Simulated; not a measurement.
# Ge$_{2}$H$_{6}$Cl: molecular dynamics (part 1 of 5)

- system: Ge$_{2}$H$_{6}$Cl, multiplicity 2
- method: UHF/def2-SVP

It belongs to a series of runs on one base structure; here: dynamics from the highest image of the converged band. Figures and captions count atoms from 1; the log counts them from 0 in places.

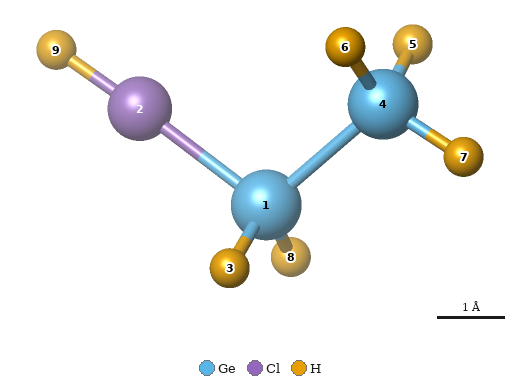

Figure 1. The starting structure (ball-and-stick view, seen at a tilt; atoms are numbered from 1 in the order of the input). Sticks mark near contacts. Bond lengths as drawn: Cl–Ge 2.47 Å, Cl–H 1.59 Å, Ge–Ge 2.45 Å and Ge–H 1.53 to 1.54 Å.

The input
```yaml
crystal:
  periodic: [false, false, false]
  atoms:
    - { symbol: Ge, position_ang: [0.12282, 0.031463, -0.040153] }
    - { symbol: Cl, position_ang: [-0.205236, -0.076405, 2.406393] }
    - { symbol: H, position_ang: [1.637757, 0.12699, -0.247034] }
    - { symbol: Ge, position_ang: [-1.12608, 2.000487, -0.79937] }
    - { symbol: H, position_ang: [-2.616359, 1.779694, -0.52022] }
    - { symbol: H, position_ang: [-0.63218, 3.227511, -0.026629] }
    - { symbol: H, position_ang: [-0.921355, 2.232618, -2.303236] }
    - { symbol: H, position_ang: [-0.401734, -1.2991, -0.589178] }
    - { symbol: H, position_ang: [-0.379233, -0.186961, 3.982927] }
magnetization:
  spin_polarized: true
  initial_magnetization: 1
basis:
  gaussian: { orbitals: def2-SVP }
hamiltonian:
  xc: hf
md:
  timestep: 0.5
  n_steps: 200
  ensemble: nve
  temperature: 100.0
  initial_velocities: maxwell_boltzmann
  seed: 4536
```

Machine: 4 threads of Arm Neoverse V1, 24 GiB of memory available, shared host.

Launch command:
```bash
dft run input.yaml --threads 4 --pin off --max-ram 5120MiB --backend cpu --events-out ev --progress --plain --runs-dir out
```

The program's output
```
Engine: dft, aarch64-unknown-linux-gnu
Functional definition: HF
  exchange = exact_x
  correlation = 0
1184 factors; integrals over basis functions are off by at most 4.0e-4 eV
mean field evaluation 1: about -125523.7373 eV, gradient 1.1e1 eV
mean field evaluation 2: about -125523.7790 eV, gradient 1.1e1 eV
mean field evaluation 4: about -125525.1768 eV, gradient 2.4e0 eV
mean field evaluation 8: about -125525.2896 eV, gradient 2.3e-1 eV
mean field -125525.29188648 eV, -4612.9693927295 hartree, gradient 6.2e-5 eV, S^2 0.824794; 0 other end points of the search recorded, 0 dependent functions left out
the calculation of the forces begins
reference -125525.29188648 eV, -4612.9693927295 hartree; 44, 43 occupied and 68, 69 virtual orbitals, 1184 factors
md step     0: t =     0.00 fs  T =   100.0 K  F+E_penalty+E_count = -125525.29188648 eV  E_kin = 0.090482 eV  conserved = -125525.20140449 eV  (46 SCF iters)
these checks for a lower state are left out or cut short: starts, cluster_reference, orbital_swaps, neighbouring_geometries, increment
1184 factors; integrals over basis functions are off by at most 3.9e-4 eV
mean field evaluation 16: about -125525.2912 eV, gradient 6.4e-4 eV
mean field -125525.29119841 eV, -4612.9693674434 hartree, gradient 2.3e-5 eV, S^2 0.825224; 0 other end points of the search recorded, 0 dependent functions left out
the calculation of the forces begins
reference -125525.29119841 eV, -4612.9693674434 hartree; 44, 43 occupied and 68, 69 virtual orbitals, 1184 factors
md step     1: t =     0.50 fs  T =    99.2 K  F+E_penalty+E_count = -125525.29119841 eV  E_kin = 0.089798 eV  conserved = -125525.20140069 eV  (35 SCF iters)
[... from here on the SCF iterations and repeated set-up lines of each step are left out, up to the last step ...]
md step     2: t =     1.00 fs  T =    97.2 K  F+E_penalty+E_count = -125525.28933271 eV  E_kin = 0.087944 eV  conserved = -125525.20138918 eV  (35 SCF iters)
md step     3: t =     1.50 fs  T =    94.1 K  F+E_penalty+E_count = -125525.28647256 eV  E_kin = 0.085101 eV  conserved = -125525.20137186 eV  (35 SCF iters)
md step     4: t =     2.00 fs  T =    90.1 K  F+E_penalty+E_count = -125525.28289336 eV  E_kin = 0.081542 eV  conserved = -125525.20135147 eV  (35 SCF iters)
md step     5: t =     2.50 fs  T =    85.8 K  F+E_penalty+E_count = -125525.27891977 eV  E_kin = 0.077588 eV  conserved = -125525.20133132 eV  (35 SCF iters)
md step     6: t =     3.00 fs  T =    81.3 K  F+E_penalty+E_count = -125525.27487570 eV  E_kin = 0.073562 eV  conserved = -125525.20131382 eV  (35 SCF iters)
md step     7: t =     3.50 fs  T =    77.1 K  F+E_penalty+E_count = -125525.27103909 eV  E_kin = 0.069738 eV  conserved = -125525.20130154 eV  (36 SCF iters)
md step     8: t =     4.00 fs  T =    73.3 K  F+E_penalty+E_count = -125525.26760433 eV  E_kin = 0.066308 eV  conserved = -125525.20129598 eV  (37 SCF iters)
md step     9: t =     4.50 fs  T =    70.0 K  F+E_penalty+E_count = -125525.26466096 eV  E_kin = 0.063364 eV  conserved = -125525.20129723 eV  (36 SCF iters)
md step    10: t =     5.00 fs  T =    67.3 K  F+E_penalty+E_count = -125525.26219167 eV  E_kin = 0.060888 eV  conserved = -125525.20130411 eV  (36 SCF iters)
md step    11: t =     5.50 fs  T =    65.0 K  F+E_penalty+E_count = -125525.26008915 eV  E_kin = 0.058774 eV  conserved = -125525.20131466 eV  (35 SCF iters)
md step    12: t =     6.00 fs  T =    62.8 K  F+E_penalty+E_count = -125525.25818820 eV  E_kin = 0.056862 eV  conserved = -125525.20132619 eV  (37 SCF iters)
md step    13: t =     6.50 fs  T =    60.8 K  F+E_penalty+E_count = -125525.25630824 eV  E_kin = 0.054973 eV  conserved = -125525.20133567 eV  (37 SCF iters)
md step    14: t =     7.00 fs  T =    58.5 K  F+E_penalty+E_count = -125525.25429998 eV  E_kin = 0.052959 eV  conserved = -125525.20134071 eV  (36 SCF iters)
md step    15: t =     7.50 fs  T =    56.1 K  F+E_penalty+E_count = -125525.25208678 eV  E_kin = 0.050748 eV  conserved = -125525.20133918 eV  (35 SCF iters)
md step    16: t =     8.00 fs  T =    53.5 K  F+E_penalty+E_count = -125525.24969694 eV  E_kin = 0.048367 eV  conserved = -125525.20133006 eV  (36 SCF iters)
md step    17: t =     8.50 fs  T =    50.8 K  F+E_penalty+E_count = -125525.24727942 eV  E_kin = 0.045966 eV  conserved = -125525.20131325 eV  (35 SCF iters)
md step    18: t =     9.00 fs  T =    48.4 K  F+E_penalty+E_count = -125525.24510215 eV  E_kin = 0.043812 eV  conserved = -125525.20129056 eV  (37 SCF iters)
md step    19: t =     9.50 fs  T =    46.7 K  F+E_penalty+E_count = -125525.24352973 eV  E_kin = 0.042266 eV  conserved = -125525.20126405 eV  (37 SCF iters)
md step    20: t =    10.00 fs  T =    46.1 K  F+E_penalty+E_count = -125525.24298814 eV  E_kin = 0.041751 eV  conserved = -125525.20123669 eV  (35 SCF iters)
md step    21: t =    10.50 fs  T =    47.2 K  F+E_penalty+E_count = -125525.24391902 eV  E_kin = 0.042708 eV  conserved = -125525.20121127 eV  (35 SCF iters)
md step    22: t =    11.00 fs  T =    50.3 K  F+E_penalty+E_count = -125525.24673454 eV  E_kin = 0.045544 eV  conserved = -125525.20119046 eV  (35 SCF iters)
md step    23: t =    11.50 fs  T =    55.9 K  F+E_penalty+E_count = -125525.25177961 eV  E_kin = 0.050604 eV  conserved = -125525.20117564 eV  (37 SCF iters)
md step    24: t =    12.00 fs  T =    64.3 K  F+E_penalty+E_count = -125525.25931048 eV  E_kin = 0.058144 eV  conserved = -125525.20116674 eV  (36 SCF iters)
md step    25: t =    12.50 fs  T =    75.5 K  F+E_penalty+E_count = -125525.26949373 eV  E_kin = 0.068331 eV  conserved = -125525.20116315 eV  (73 SCF iters)
md step    26: t =    13.00 fs  T =    89.8 K  F+E_penalty+E_count = -125525.28242163 eV  E_kin = 0.081258 eV  conserved = -125525.20116320 eV  (37 SCF iters)
md step    27: t =    13.50 fs  T =   107.2 K  F+E_penalty+E_count = -125525.29814071 eV  E_kin = 0.096975 eV  conserved = -125525.20116533 eV  (38 SCF iters)
md step    28: t =    14.00 fs  T =   127.7 K  F+E_penalty+E_count = -125525.31668164 eV  E_kin = 0.115513 eV  conserved = -125525.20116824 eV  (38 SCF iters)
md step    29: t =    14.50 fs  T =   151.3 K  F+E_penalty+E_count = -125525.33808174 eV  E_kin = 0.136910 eV  conserved = -125525.20117187 eV  (37 SCF iters)
md step    30: t =    15.00 fs  T =   178.2 K  F+E_penalty+E_count = -125525.36239046 eV  E_kin = 0.161213 eV  conserved = -125525.20117705 eV  (37 SCF iters)
md step    31: t =    15.50 fs  T =   208.3 K  F+E_penalty+E_count = -125525.38965641 eV  E_kin = 0.188471 eV  conserved = -125525.20118563 eV  (37 SCF iters)
md step    32: t =    16.00 fs  T =   241.7 K  F+E_penalty+E_count = -125525.41989794 eV  E_kin = 0.218698 eV  conserved = -125525.20119989 eV  (38 SCF iters)
md step    33: t =    16.50 fs  T =   278.3 K  F+E_penalty+E_count = -125525.45306468 eV  E_kin = 0.251844 eV  conserved = -125525.20122112 eV  (37 SCF iters)
md step    34: t =    17.00 fs  T =   318.0 K  F+E_penalty+E_count = -125525.48900362 eV  E_kin = 0.287753 eV  conserved = -125525.20125027 eV  (36 SCF iters)
md step    35: t =    17.50 fs  T =   360.5 K  F+E_penalty+E_count = -125525.52743511 eV  E_kin = 0.326148 eV  conserved = -125525.20128687 eV  (37 SCF iters)
md step    36: t =    18.00 fs  T =   405.2 K  F+E_penalty+E_count = -125525.56794778 eV  E_kin = 0.366618 eV  conserved = -125525.20132933 eV  (37 SCF iters)
md step    37: t =    18.50 fs  T =   451.6 K  F+E_penalty+E_count = -125525.61001202 eV  E_kin = 0.408637 eV  conserved = -125525.20137506 eV  (37 SCF iters)
md step    38: t =    19.00 fs  T =   499.1 K  F+E_penalty+E_count = -125525.65300938 eV  E_kin = 0.451588 eV  conserved = -125525.20142142 eV  (37 SCF iters)
md step    39: t =    19.50 fs  T =   546.9 K  F+E_penalty+E_count = -125525.69627068 eV  E_kin = 0.494805 eV  conserved = -125525.20146538 eV  (36 SCF iters)
md step    40: t =    20.00 fs  T =   594.2 K  F+E_penalty+E_count = -125525.73912004 eV  E_kin = 0.537615 eV  conserved = -125525.20150481 eV  (36 SCF iters)
md step    41: t =    20.50 fs  T =   640.3 K  F+E_penalty+E_count = -125525.78091679 eV  E_kin = 0.579379 eV  conserved = -125525.20153742 eV  (36 SCF iters)
md step    42: t =    21.00 fs  T =   684.7 K  F+E_penalty+E_count = -125525.82109659 eV  E_kin = 0.619535 eV  conserved = -125525.20156155 eV  (36 SCF iters)
md step    43: t =    21.50 fs  T =   726.8 K  F+E_penalty+E_count = -125525.85920738 eV  E_kin = 0.657632 eV  conserved = -125525.20157586 eV  (38 SCF iters)
md step    44: t =    22.00 fs  T =   766.3 K  F+E_penalty+E_count = -125525.89495267 eV  E_kin = 0.693361 eV  conserved = -125525.20159142 eV  (36 SCF iters)
md step    45: t =    22.50 fs  T =   803.0 K  F+E_penalty+E_count = -125525.92816334 eV  E_kin = 0.726579 eV  conserved = -125525.20158389 eV  (36 SCF iters)
md step    46: t =    23.00 fs  T =   837.0 K  F+E_penalty+E_count = -125525.95887870 eV  E_kin = 0.757313 eV  conserved = -125525.20156597 eV  (36 SCF iters)
md step    47: t =    23.50 fs  T =   868.4 K  F+E_penalty+E_count = -125525.98729294 eV  E_kin = 0.785754 eV  conserved = -125525.20153939 eV  (36 SCF iters)
md step    48: t =    24.00 fs  T =   897.7 K  F+E_penalty+E_count = -125526.01374038 eV  E_kin = 0.812234 eV  conserved = -125525.20150683 eV  (34 SCF iters)
md step    49: t =    24.50 fs  T =   925.2 K  F+E_penalty+E_count = -125526.03865178 eV  E_kin = 0.837180 eV  conserved = -125525.20147209 eV  (37 SCF iters)
md step    50: t =    25.00 fs  T =   951.6 K  F+E_penalty+E_count = -125526.06249510 eV  E_kin = 0.861056 eV  conserved = -125525.20143892 eV  (34 SCF iters)
md step    51: t =    25.50 fs  T =   977.3 K  F+E_penalty+E_count = -125526.08571235 eV  E_kin = 0.884300 eV  conserved = -125525.20141196 eV  (35 SCF iters)
md step    52: t =    26.00 fs  T =  1002.7 K  F+E_penalty+E_count = -125526.10865673 eV  E_kin = 0.907263 eV  conserved = -125525.20139400 eV  (34 SCF iters)
md step    53: t =    26.50 fs  T =  1028.0 K  F+E_penalty+E_count = -125526.13154742 eV  E_kin = 0.930161 eV  conserved = -125525.20138620 eV  (34 SCF iters)
md step    54: t =    27.00 fs  T =  1053.3 K  F+E_penalty+E_count = -125526.15444754 eV  E_kin = 0.953059 eV  conserved = -125525.20138846 eV  (34 SCF iters)
md step    55: t =    27.50 fs  T =  1078.5 K  F+E_penalty+E_count = -125526.17726821 eV  E_kin = 0.975869 eV  conserved = -125525.20139884 eV  (35 SCF iters)
md step    56: t =    28.00 fs  T =  1103.4 K  F+E_penalty+E_count = -125526.19979943 eV  E_kin = 0.998385 eV  conserved = -125525.20141422 eV  (34 SCF iters)
md step    57: t =    28.50 fs  T =  1127.7 K  F+E_penalty+E_count = -125526.22175984 eV  E_kin = 1.020329 eV  conserved = -125525.20143096 eV  (34 SCF iters)
md step    58: t =    29.00 fs  T =  1151.0 K  F+E_penalty+E_count = -125526.24285530 eV  E_kin = 1.041410 eV  conserved = -125525.20144535 eV  (34 SCF iters)
md step    59: t =    29.50 fs  T =  1173.0 K  F+E_penalty+E_count = -125526.26283538 eV  E_kin = 1.061381 eV  conserved = -125525.20145451 eV  (34 SCF iters)
md step    60: t =    30.00 fs  T =  1193.7 K  F+E_penalty+E_count = -125526.28153711 eV  E_kin = 1.080080 eV  conserved = -125525.20145702 eV  (34 SCF iters)
md step    61: t =    30.50 fs  T =  1212.9 K  F+E_penalty+E_count = -125526.29890809 eV  E_kin = 1.097455 eV  conserved = -125525.20145273 eV  (36 SCF iters)
md step    62: t =    31.00 fs  T =  1230.7 K  F+E_penalty+E_count = -125526.31500716 eV  E_kin = 1.113564 eV  conserved = -125525.20144303 eV  (33 SCF iters)
md step    63: t =    31.50 fs  T =  1247.3 K  F+E_penalty+E_count = -125526.32998250 eV  E_kin = 1.128552 eV  conserved = -125525.20143029 eV  (28 SCF iters)
md step    64: t =    32.00 fs  T =  1262.8 K  F+E_penalty+E_count = -125526.34403313 eV  E_kin = 1.142616 eV  conserved = -125525.20141760 eV  (27 SCF iters)
md step    65: t =    32.50 fs  T =  1277.5 K  F+E_penalty+E_count = -125526.35736068 eV  E_kin = 1.155953 eV  conserved = -125525.20140795 eV  (27 SCF iters)
md step    66: t =    33.00 fs  T =  1291.7 K  F+E_penalty+E_count = -125526.37012105 eV  E_kin = 1.168717 eV  conserved = -125525.20140381 eV  (26 SCF iters)
md step    67: t =    33.50 fs  T =  1305.2 K  F+E_penalty+E_count = -125526.38238465 eV  E_kin = 1.180978 eV  conserved = -125525.20140699 eV  (37 SCF iters)
md step    68: t =    34.00 fs  T =  1318.2 K  F+E_penalty+E_count = -125526.39411069 eV  E_kin = 1.192693 eV  conserved = -125525.20141721 eV  (27 SCF iters)
md step    69: t =    34.50 fs  T =  1330.3 K  F+E_penalty+E_count = -125526.40514410 eV  E_kin = 1.203710 eV  conserved = -125525.20143435 eV  (26 SCF iters)
md step    70: t =    35.00 fs  T =  1341.5 K  F+E_penalty+E_count = -125526.41522764 eV  E_kin = 1.213772 eV  conserved = -125525.20145566 eV  (26 SCF iters)
md step    71: t =    35.50 fs  T =  1351.2 K  F+E_penalty+E_count = -125526.42403644 eV  E_kin = 1.222558 eV  conserved = -125525.20147843 eV  (26 SCF iters)
md step    72: t =    36.00 fs  T =  1359.1 K  F+E_penalty+E_count = -125526.43122148 eV  E_kin = 1.229722 eV  conserved = -125525.20149964 eV  (26 SCF iters)
md step    73: t =    36.50 fs  T =  1364.8 K  F+E_penalty+E_count = -125526.43645862 eV  E_kin = 1.234942 eV  conserved = -125525.20151656 eV  (26 SCF iters)
md step    74: t =    37.00 fs  T =  1368.2 K  F+E_penalty+E_count = -125526.43949440 eV  E_kin = 1.237967 eV  conserved = -125525.20152702 eV  (25 SCF iters)
md step    75: t =    37.50 fs  T =  1368.9 K  F+E_penalty+E_count = -125526.44018188 eV  E_kin = 1.238652 eV  conserved = -125525.20152957 eV  (26 SCF iters)
md step    76: t =    38.00 fs  T =  1367.1 K  F+E_penalty+E_count = -125526.43849127 eV  E_kin = 1.236978 eV  conserved = -125525.20151327 eV  (25 SCF iters)
md step    77: t =    38.50 fs  T =  1362.8 K  F+E_penalty+E_count = -125526.43455245 eV  E_kin = 1.233051 eV  conserved = -125525.20150099 eV  (26 SCF iters)
md step    78: t =    39.00 fs  T =  1356.2 K  F+E_penalty+E_count = -125526.42857123 eV  E_kin = 1.227087 eV  conserved = -125525.20148411 eV  (32 SCF iters)
md step    79: t =    39.50 fs  T =  1347.6 K  F+E_penalty+E_count = -125526.42083855 eV  E_kin = 1.219373 eV  conserved = -125525.20146572 eV  (31 SCF iters)
md step    80: t =    40.00 fs  T =  1337.5 K  F+E_penalty+E_count = -125526.41167008 eV  E_kin = 1.210221 eV  conserved = -125525.20144910 eV  (31 SCF iters)
md step    81: t =    40.50 fs  T =  1326.1 K  F+E_penalty+E_count = -125526.40135402 eV  E_kin = 1.199917 eV  conserved = -125525.20143721 eV  (31 SCF iters)
md step    82: t =    41.00 fs  T =  1313.7 K  F+E_penalty+E_count = -125526.39010397 eV  E_kin = 1.188672 eV  conserved = -125525.20143212 eV  (31 SCF iters)
md step    83: t =    41.50 fs  T =  1300.4 K  F+E_penalty+E_count = -125526.37802627 eV  E_kin = 1.176592 eV  conserved = -125525.20143446 eV  (31 SCF iters)
md step    84: t =    42.00 fs  T =  1286.1 K  F+E_penalty+E_count = -125526.36510879 eV  E_kin = 1.163665 eV  conserved = -125525.20144366 eV  (31 SCF iters)
md step    85: t =    42.50 fs  T =  1270.7 K  F+E_penalty+E_count = -125526.35123241 eV  E_kin = 1.149775 eV  conserved = -125525.20145742 eV  (31 SCF iters)
md step    86: t =    43.00 fs  T =  1254.1 K  F+E_penalty+E_count = -125526.33620538 eV  E_kin = 1.134733 eV  conserved = -125525.20147278 eV  (31 SCF iters)
md step    87: t =    43.50 fs  T =  1236.0 K  F+E_penalty+E_count = -125526.31981145 eV  E_kin = 1.118325 eV  conserved = -125525.20148600 eV  (31 SCF iters)
md step    88: t =    44.00 fs  T =  1216.1 K  F+E_penalty+E_count = -125526.30186544 eV  E_kin = 1.100371 eV  conserved = -125525.20149405 eV  (32 SCF iters)
md step    89: t =    44.50 fs  T =  1194.5 K  F+E_penalty+E_count = -125526.28226274 eV  E_kin = 1.080768 eV  conserved = -125525.20149447 eV  (31 SCF iters)
md step    90: t =    45.00 fs  T =  1171.0 K  F+E_penalty+E_count = -125526.26101692 eV  E_kin = 1.059531 eV  conserved = -125525.20148625 eV  (31 SCF iters)
md step    91: t =    45.50 fs  T =  1145.9 K  F+E_penalty+E_count = -125526.23827717 eV  E_kin = 1.036807 eV  conserved = -125525.20146977 eV  (32 SCF iters)
md step    92: t =    46.00 fs  T =  1119.4 K  F+E_penalty+E_count = -125526.21432421 eV  E_kin = 1.012878 eV  conserved = -125525.20144663 eV  (31 SCF iters)
md step    93: t =    46.50 fs  T =  1092.1 K  F+E_penalty+E_count = -125526.18954584 eV  E_kin = 0.988127 eV  conserved = -125525.20141903 eV  (46 SCF iters)
md step    94: t =    47.00 fs  T =  1064.3 K  F+E_penalty+E_count = -125526.16439808 eV  E_kin = 0.963008 eV  conserved = -125525.20138999 eV  (32 SCF iters)
md step    95: t =    47.50 fs  T =  1036.7 K  F+E_penalty+E_count = -125526.13935719 eV  E_kin = 0.937994 eV  conserved = -125525.20136272 eV  (30 SCF iters)
md step    96: t =    48.00 fs  T =  1009.6 K  F+E_penalty+E_count = -125526.11487128 eV  E_kin = 0.913532 eV  conserved = -125525.20133962 eV  (31 SCF iters)
md step    97: t =    48.50 fs  T =   983.6 K  F+E_penalty+E_count = -125526.09132018 eV  E_kin = 0.889998 eV  conserved = -125525.20132237 eV  (31 SCF iters)
md step    98: t =    49.00 fs  T =   958.9 K  F+E_penalty+E_count = -125526.06898881 eV  E_kin = 0.867677 eV  conserved = -125525.20131172 eV  (30 SCF iters)
md step    99: t =    49.50 fs  T =   935.8 K  F+E_penalty+E_count = -125526.04805723 eV  E_kin = 0.846750 eV  conserved = -125525.20130703 eV  (30 SCF iters)
md step   100: t =    50.00 fs  T =   914.3 K  F+E_penalty+E_count = -125526.02860916 eV  E_kin = 0.827303 eV  conserved = -125525.20130646 eV  (30 SCF iters)
md step   101: t =    50.50 fs  T =   894.5 K  F+E_penalty+E_count = -125526.01065708 eV  E_kin = 0.809349 eV  conserved = -125525.20130845 eV  (29 SCF iters)
md step   102: t =    51.00 fs  T =   876.3 K  F+E_penalty+E_count = -125525.99417505 eV  E_kin = 0.792865 eV  conserved = -125525.20131029 eV  (31 SCF iters)
md step   103: t =    51.50 fs  T =   859.7 K  F+E_penalty+E_count = -125525.97913894 eV  E_kin = 0.777829 eV  conserved = -125525.20130960 eV  (30 SCF iters)
md step   104: t =    52.00 fs  T =   844.7 K  F+E_penalty+E_count = -125525.96556330 eV  E_kin = 0.764259 eV  conserved = -125525.20130461 eV  (30 SCF iters)
md step   105: t =    52.50 fs  T =   831.4 K  F+E_penalty+E_count = -125525.95352960 eV  E_kin = 0.752235 eV  conserved = -125525.20129438 eV  (30 SCF iters)
md step   106: t =    53.00 fs  T =   820.0 K  F+E_penalty+E_count = -125525.94320146 eV  E_kin = 0.741922 eV  conserved = -125525.20127929 eV  (30 SCF iters)
md step   107: t =    53.50 fs  T =   810.7 K  F+E_penalty+E_count = -125525.93482189 eV  E_kin = 0.733562 eV  conserved = -125525.20126010 eV  (31 SCF iters)
md step   108: t =    54.00 fs  T =   804.0 K  F+E_penalty+E_count = -125525.92869559 eV  E_kin = 0.727456 eV  conserved = -125525.20123918 eV  (29 SCF iters)
md step   109: t =    54.50 fs  T =   800.1 K  F+E_penalty+E_count = -125525.92515386 eV  E_kin = 0.723935 eV  conserved = -125525.20121936 eV  (29 SCF iters)
md step   110: t =    55.00 fs  T =   799.4 K  F+E_penalty+E_count = -125525.92450994 eV  E_kin = 0.723307 eV  conserved = -125525.20120341 eV  (29 SCF iters)
md step   111: t =    55.50 fs  T =   802.2 K  F+E_penalty+E_count = -125525.92701214 eV  E_kin = 0.725818 eV  conserved = -125525.20119454 eV  (30 SCF iters)
```

Time and hardware: the run behind this (9 atoms in its input) took 5.5 min of wall time on 4 threads of Arm Neoverse V1. The machine was shared, and the program was a development build.
